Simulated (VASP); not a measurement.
# GaP(110): relaxation, ionisation energy and affinity, part 4 of 4

Aim: ionisation energy and electron affinity of GaP(110), from a slab and a bulk run lined up through core potentials. The crystal is strained by +4 % in the plane, against this functional's own lattice.

VASP 6.6.1, plane waves and PAW; the level of theory is named at each step.

So far, gap on the k-mesh (eV): step 3 (band edges of the bulk) 1.52.

## 7. Potential and states of the slab

Level of this step: PBE; plane waves and PAW (Ga, P) (VASP).

A static run writes the electrostatic potential without exchange and correlation (LVHAR), which is flat in the vacuum and gives the level to count from. The dipole correction cancels the field that unlike faces would set up across the vacuum.

INCAR reads:

```
SYSTEM = GaP
PREC = Normal
ENCUT = 320
EDIFF = 1E-06
NELM = 120
ISMEAR = 0
SIGMA = 0.03
LREAL = Auto
ALGO = Fast
GGA = PE
NBANDS = 54
LORBIT = 11
LWAVE = .FALSE.
LCHARG = .TRUE.
KPAR = 2
IDIPOL = 3
LDIPOL = .TRUE.
DIPOL = 0.5 0.5 0.5
LVHAR = .TRUE.
LVACPOTAV = .TRUE.
NEDOS = 1500
```

POSCAR reads:

```
GaP
1.0
    4.0695860214      0.0000000000      0.0000000000
    0.0000000000      5.7552637447      0.0000000000
    0.0000000000      0.0000000000     31.3868102032
Ga P
9 9
Direct
    0.0000000000      0.0611901089      0.2699608967
    0.5000000000      0.4911691152      0.3138717949
    0.0000000000      0.9945870968      0.3778527131
    0.5000000000      0.4932598081      0.4383368570
    0.0000000000      0.9945689728      0.5000000000
    0.5000000000      0.4932598081      0.5616631430
    0.0000000000      0.9945870968      0.6221472869
    0.5000000000      0.4911691152      0.6861282051
    0.0000000000      0.0611901089      0.7300391033
    0.0000000000      0.7329315669      0.3160939173
    0.5000000000      0.2564219921      0.2502696042
    0.0000000000      0.7380508249      0.4387449689
    0.5000000000      0.2404393690      0.3768340103
    0.0000000000      0.7380508249      0.5612550311
    0.5000000000      0.2393312636      0.5000000000
    0.0000000000      0.7329315669      0.6839060827
    0.5000000000      0.2404393690      0.6231659897
    0.5000000000      0.2564219921      0.7497303958
```

KPOINTS reads:

```
Automatic mesh
0
Gamma
6 4 1
0 0 0
```

KPOINTS_OPT reads:

```
Line mode
14
Line-mode
Reciprocal
  0.00000000   0.00000000   0.00000000 GAMMA
  0.50000000   0.00000000   0.00000000 X

  0.50000000   0.00000000   0.00000000 X
  0.50000000   0.50000000   0.00000000 S

  0.50000000   0.50000000   0.00000000 S
  0.00000000   0.50000000   0.00000000 Y

  0.00000000   0.50000000   0.00000000 Y
  0.00000000   0.00000000   0.00000000 GAMMA

  0.00000000   0.00000000   0.00000000 GAMMA
  0.50000000   0.50000000   0.00000000 S
```

The projector-augmented-wave data sets are Ga and P (PBE family, release 64).

On the command line:

```console
> mpirun -np 4 vasp_std
```

The program printed:

```text
[banner, memory and clock lines left out]
running    4 mpi-ranks, on    1 nodes
 distrk:  each k-point on    2 cores,    2 groups
 distr:  one band on    1 cores,    2 groups

 POSCAR found type information on POSCAR GaP
 POSCAR found :  2 types and      18 ions
 LDA part: xc-table for (Slater+PW92), standard interpolation
 POSCAR, INCAR and KPOINTS ok, starting setup
 FFT: planning ... GRIDC
 FFT: planning ... GRID_SOFT
 FFT: planning ... GRID
 WAVECAR not read
 entering main loop
       N       E                     dE             d eps       ncg     rms          rms(c)
DAV:   1     0.297588384171E+03    0.29759E+03   -0.18954E+04  1296   0.693E+02
DAV:   2    -0.456633460347E+02   -0.34325E+03   -0.33169E+03  1780   0.154E+02
DAV:   3    -0.805480759334E+02   -0.34885E+02   -0.34437E+02  1560   0.505E+01
DAV:   4    -0.819731816093E+02   -0.14251E+01   -0.14207E+01  1832   0.117E+01
DAV:   5    -0.820188054009E+02   -0.45624E-01   -0.45599E-01  1736   0.197E+00    0.135E+01
RMM:   6    -0.796234809232E+02    0.23953E+01   -0.34656E+00  1325   0.414E+00    0.798E+00
RMM:   7    -0.793791038657E+02    0.24438E+00   -0.39412E+00  1418   0.440E+00    0.234E+00
RMM:   8    -0.792821772021E+02    0.96927E-01   -0.52384E-01  1404   0.208E+00    0.471E-01
RMM:   9    -0.792830783323E+02   -0.90113E-03   -0.40501E-02  1667   0.725E-01    0.281E-01
RMM:  10    -0.792854993270E+02   -0.24210E-02   -0.14135E-02  1814   0.356E-01    0.166E-01
RMM:  11    -0.792856997446E+02   -0.20042E-03   -0.65090E-03  1529   0.212E-01    0.975E-02
RMM:  12    -0.792857176545E+02   -0.17910E-04   -0.79101E-04  1714   0.962E-02    0.736E-02
RMM:  13    -0.792858315076E+02   -0.11385E-03   -0.24987E-04  1740   0.495E-02    0.347E-02
RMM:  14    -0.792860417350E+02   -0.21023E-03   -0.21144E-04  1558   0.372E-02    0.216E-02
RMM:  15    -0.792861579807E+02   -0.11625E-03   -0.10691E-04  1669   0.250E-02    0.331E-02
RMM:  16    -0.792862078758E+02   -0.49895E-04   -0.20657E-05  1588   0.131E-02    0.131E-02
RMM:  17    -0.792862724965E+02   -0.64621E-04   -0.54257E-05  1685   0.157E-02    0.117E-02
RMM:  18    -0.792862795636E+02   -0.70670E-05   -0.36970E-06  1363   0.627E-03    0.859E-03
RMM:  19    -0.792862916909E+02   -0.12127E-04   -0.29431E-06  1232   0.407E-03    0.144E-03
RMM:  20    -0.792862975912E+02   -0.59003E-05   -0.44894E-07  1024   0.192E-03    0.195E-03
RMM:  21    -0.792863122004E+02   -0.14609E-04   -0.10106E-06  1195   0.194E-03    0.797E-04
RMM:  22    -0.792863161709E+02   -0.39705E-05   -0.14958E-07   768   0.109E-03    0.122E-03
RMM:  23    -0.792863231749E+02   -0.70041E-05   -0.16158E-07   695   0.929E-04    0.297E-04
RMM:  24    -0.792863242082E+02   -0.10333E-05   -0.50864E-08   522   0.778E-04    0.349E-04
RMM:  25    -0.792863250613E+02   -0.85310E-06   -0.41364E-08   509   0.735E-04
|                                                                             |
|           W    W    AA    RRRRR   N    N  II  N    N   GGGG   !!!           |
|           W    W   A  A   R    R  NN   N  II  NN   N  G    G  !!!           |
|           W    W  A    A  R    R  N N  N  II  N N  N  G       !!!           |
|           W WW W  AAAAAA  RRRRR   N  N N  II  N  N N  G  GGG   !            |
|           WW  WW  A    A  R   R   N   NN  II  N   NN  G    G                |
|           W    W  A    A  R    R  N    N  II  N    N   GGGG   !!!           |
|                                                                             |
|     Did not find any points to average over, which means that no vacuum     |
|     field-free region was found. Please increase the size of  your cell     |
|     in the dimension of the dipole correction to obtain accurate            |
|     workfunction values.                                                    |
|                                                                             |

   1 F= -.79286325E+02 E0= -.79286325E+02  d E =-.961789E-11
 Start KPOINTS_OPT (optional k-point list driver)
k-point batch [1-12\70]
       N       E                     dE             ncg
DAV:   1    -0.606205528621E+03   -0.72780E+04     1296
DAV:   2    -0.451920415207E+04   -0.39130E+04     1704
DAV:   3    -0.492263708493E+04   -0.40343E+03     1560
DAV:   4    -0.493905905538E+04   -0.16422E+02     1840
DAV:   5    -0.493947411846E+04   -0.41506E+00     1736
DAV:   6    -0.493949387403E+04   -0.19756E-01     1850
DAV:   7    -0.493949475516E+04   -0.88113E-03     1800
DAV:   8    -0.493949479882E+04   -0.43661E-04     1730
DAV:   9    -0.493949480108E+04   -0.22548E-05     1336
DAV:  10    -0.493949480122E+04   -0.14125E-06     1018
[...]
k-point batch [61-70\70]
       N       E                     dE             ncg
DAV:   1    -0.453781282586E+03   -0.12206E+05     1080
DAV:   2    -0.367004725638E+04   -0.32163E+04     1474
DAV:   3    -0.398087698090E+04   -0.31083E+03     1306
DAV:   4    -0.399258885313E+04   -0.11712E+02     1536
DAV:   5    -0.399295496051E+04   -0.36611E+00     1432
DAV:   6    -0.399297516949E+04   -0.20209E-01     1600
DAV:   7    -0.399297582984E+04   -0.66035E-03     1432
DAV:   8    -0.399297587419E+04   -0.44351E-04     1496
DAV:   9    -0.399297587587E+04   -0.16776E-05     1128
DAV:  10    -0.399297587600E+04   -0.12506E-06     1008
```

It took 90 s on 4 MPI ranks of Intel Xeon 6975P-C (Granite Rapids), shared host; peak memory 1.2 GiB.

Parts of OUTCAR (step 7):

```text
   NELECT =      72.0000    total number of electrons

 dipolmoment           0.000000      0.000000      0.000000 electrons x Angstroem

 E-fermi :  -1.0266

 k-point     1 :       0.0000    0.0000    0.0000
  band No.  band energies     occupation
    ...
     32      -1.4893      2.00000
     33      -1.3191      2.00000
     34      -1.2914      2.00000
     35      -1.2409      2.00000
     36      -1.1542      2.00000
     37       0.0616      0.00000
     38       0.4696      0.00000
     39       0.4704      0.00000
     40       0.7105      0.00000
     41       0.8500      0.00000
    ...

  Total      -18.2618808    -11.9007005     -0.5587497      0.0000000      0.0000000      0.0000000
  in kB      -39.8009502    -25.9370430     -1.2177700      0.0000000      0.0000000      0.0000000
  external PRESSURE =     -22.3185877 kB  Pullay stress =       0.0000000 kB

 POSITION                                       TOTAL-FORCE (eV/Angst)
 -----------------------------------------------------------------------------------
      0.00000      0.35217      8.47321        -0.000000      0.000287     -0.009902
      2.03479      2.82681      9.85143         0.000000      0.009594      0.013596
      0.00000      5.72411     11.85959        -0.000000     -0.000360     -0.004013
      2.03479      2.83884     13.75800        -0.000000     -0.004596      0.017080
      0.00000      5.72401     15.69341        -0.000000      0.015696     -0.000000
      2.03479      2.83884     17.62881        -0.000000     -0.004596     -0.017080
      0.00000      5.72411     19.52722        -0.000000     -0.000360      0.004013
      2.03479      2.82681     21.53538         0.000000      0.009594     -0.013596
      0.00000      0.35217     22.91360        -0.000000      0.000287      0.009902
      0.00000      4.21821      9.92118         0.000000      0.003846     -0.004350
      2.03479      1.47578      7.85516        -0.000000     -0.000601      0.011538
      0.00000      4.24768     13.77081        -0.000000     -0.011189      0.015984
      2.03479      1.38379     11.82762        -0.000000     -0.008199      0.008185
      0.00000      4.24768     17.61601        -0.000000     -0.011189     -0.015984
      2.03479      1.37741     15.69341        -0.000000      0.006741     -0.000000
      0.00000      4.21821     21.46563         0.000000      0.003846      0.004350
      2.03479      1.38379     19.55919        -0.000000     -0.008199     -0.008185
      2.03479      1.47578     23.53165        -0.000000     -0.000601     -0.011538
 -----------------------------------------------------------------------------------
    total drift:                               -0.000000      0.016280     -0.000006

  FREE ENERGIE OF THE ION-ELECTRON SYSTEM (eV)
  ---------------------------------------------------
  free  energy   TOTEN  =       -79.2863250613 eV

  energy  without entropy=      -79.2863250613  energy(sigma->0) =      -79.28632506

 vacuum level on the upper side and lower side of the slab         4.336         4.336

[... 7 parts as in an earlier step ...]

[... 10 further parts left out ...]
```

Numbers from this step:

```yaml
electronic_cycles: 25
fermi_energy: -1.027 eV
least_gap_on_mesh_and_path: 1.207 eV
least_direct_gap_on_mesh_and_path: 1.216 eV
vacuum_levels: 4.336, 4.336 eV
ionisation_potentials_of_the_upper_and_lower_face: 5.481, 5.481 eV
electron_affinities_of_the_upper_and_lower_face: 4.274, 4.274 eV
```

The electronic bands at the labelled points (eV, zero at the valence-band top; v1 is the highest filled band, c1 the lowest empty one):

| point | v4 | v3 | v2 | v1 | c1 | c2 | c3 | c4 |
| --- | --- | --- | --- | --- | --- | --- | --- | --- |
| Γ | -0.17 | -0.15 | -0.10 | -0.01 | 1.21 | 1.61 | 1.62 | 1.86 |
| X | -1.34 | -0.99 | -0.59 | -0.39 | 1.31 | 1.38 | 1.92 | 2.12 |
| S | -1.04 | -0.93 | -0.52 | -0.28 | 1.52 | 2.00 | 2.10 | 2.78 |
| Y | -0.95 | -0.94 | -0.59 | -0.59 | 1.32 | 1.36 | 1.58 | 1.81 |
| Γ | -0.17 | -0.15 | -0.10 | -0.01 | 1.21 | 1.61 | 1.62 | 1.86 |
| S | -1.04 | -0.93 | -0.52 | -0.28 | 1.52 | 2.00 | 2.10 | 2.78 |

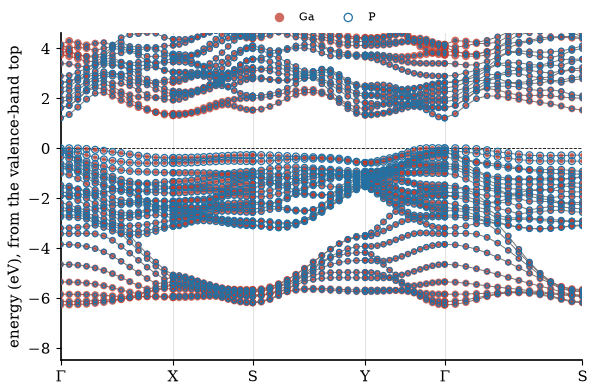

Electronic bands along the path; dots are coloured as in the legend, and their area grows with the weight.

The planar average of the electrostatic potential oscillates, so the rows of the table below give means over windows of 1.91 Å about each position, cut where the curve ends. Its maxima inside the range that stand out by 2 % of the span (Å: eV): 8.6: -0.0824, 10.9: 0.588, 12.8: 0.255, 14.7: 0.327, 16.7: 0.327, 18.6: 0.255, 20.5: 0.588, 22.8: -0.0824. Its minima: 8.0: -4.83, 10.0: -5.12, 11.8: -4.79, 13.8: -4.83, 15.7: -4.82, 17.6: -4.83, 19.6: -4.79, 21.4: -5.12, 23.4: -4.83.

Zero at the Fermi level. The planar average of the electrostatic potential by height; means over each step:

| height (Å) | planar average of the electrostatic potential (eV) |
| --- | --- |
| 0.95 | 5.36 |
| 2.86 | 5.36 |
| 4.77 | 5.35 |
| 6.68 | 3.34 |
| 8.59 | -2.50 |
| 10.50 | -2.57 |
| 12.41 | -2.47 |
| 14.32 | -2.50 |
| 16.23 | -2.50 |
| 18.14 | -2.50 |
| 20.05 | -2.43 |
| 21.96 | -2.95 |
| 23.87 | -0.427 |
| 25.78 | 5.25 |
| 27.69 | 5.36 |
| 29.60 | 5.36 |

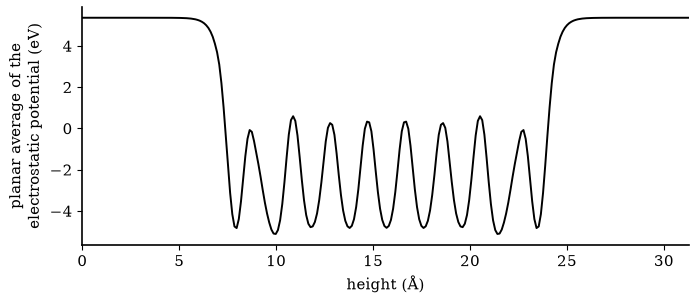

Planar average of the electrostatic potential, plotted against height.

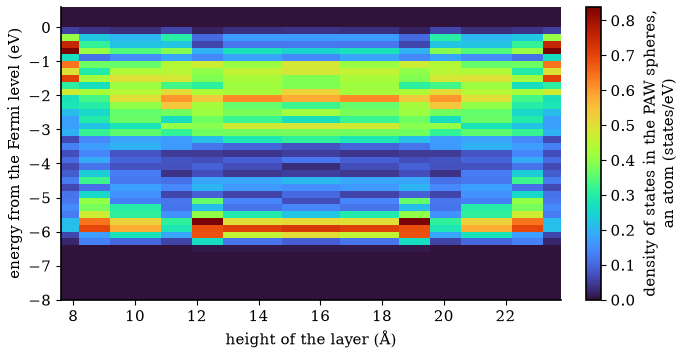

Density of states in the PAW spheres, an atom over height of the layer and energy from the Fermi level.

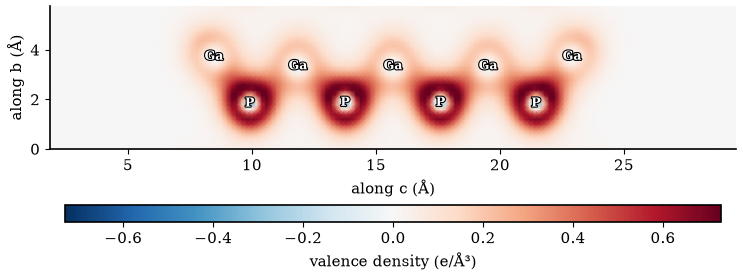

Valence density in the cb plane at fractional x = 0.000, with atoms of Ga and P within 0.2 Å of it. It is the smooth field of the valence electrons, not physical close to the nuclei. The map starts off the cell's origin, so that atoms lie inside it. The far vacuum is left out of the map.

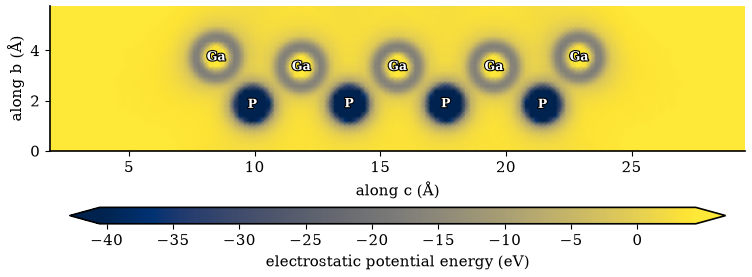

Electrostatic potential energy in the cb plane at fractional x = 0.000, with atoms of Ga and P within 0.2 Å of it. With pseudopotentials it is smooth inside the atoms' cores, unlike the true potential. The map starts off the cell's origin, so that atoms lie inside it. The far vacuum is left out of the map.

The map of layer states is cut here 0.5 eV above the Fermi level, so it leaves out the states above that.

The vacuum level lies 5.48 eV above the highest filled level at the upper face; both faces agree, as the slab has next to no dipole.

The program found no field-free point at its default tolerance, but its printed level agrees with the flat part of the planar average.

## 8. Lining up bulk and slab

This step: band edges against the vacuum, PBE; plane waves and PAW (VASP 6.6.1).

This step runs nothing: it gathers the runs above.

Numbers from this step:

| Item | Value |
| --- | --- |
| ionisation energy | 5.227 eV |
| offset spread | 0.03760 eV |
| bulk gap | 0.7074 eV |
| slab gap | 1.207 eV |
| electron affinity | 4.520 eV |
| buckling | 0.6180 Å |
| tilt | 28.81 degree |
| surface energy, relaxed | 0.7022 J/m² |

The averaged core potentials of the four middle atoms lie -3.560 eV from those of the bulk run. The bulk valence top (2.669 eV), moved by that offset, is taken from the upper vacuum level (4.336 eV).

## 9. Summary of results

```json
{
 "ionisation energy": "5.23 eV",
 "electron affinity": "4.52 eV",
 "buckling": "0.618 Å",
 "surface energy, relaxed": "0.702 J/m²"
}
```

The bulk valence-band top lies 5.23 eV below the vacuum of GaP(110), strained by +4 % in the plane, and the conduction-band bottom 4.52 eV. The top layer buckles by 0.62 Å, a tilt of 29°, with P outermost, as the anion takes the dangling-bond electrons and the cation flattens towards sp². The surface costs 0.70 J/m² against the strained bulk. The slab's least gap is 1.21 eV, against 0.71 eV in the bulk. Confinement widens it, surface states can narrow it, and the two gaps need not lie at the same wave vector; the faces' own affinities count to the slab's lowest empty state. The offsets of the four middle atoms spread by 0.04 eV; a shift common to all four would not show in it. The bulk edges are read on a mesh, so a band minimum between its points makes the gap too large and the affinity too small. One thickness was run. Semilocal band edges put the valence top too high and the gap too small. Spin-orbit coupling, left out here, would raise the valence top further.

[Lines on the potential files, build, host, timing and source positions are cut from VASP's logs without a mark.]

[Logs are printed without paths, hosts, clocks, repeated set-up lines and the standing remarks that a program may print on its own settings, such as how far it seeks lower states.]

[Hosts, paths, dates, database ids (printed as entryN), source tags and the programs' standing remarks are cut or masked in the printed files.]

[Runs that stopped without an error message from VASP are left out.]

[In band tables of VASP the shares of atoms and orbitals are scaled to a sum of 1 inside the atoms' spheres.]
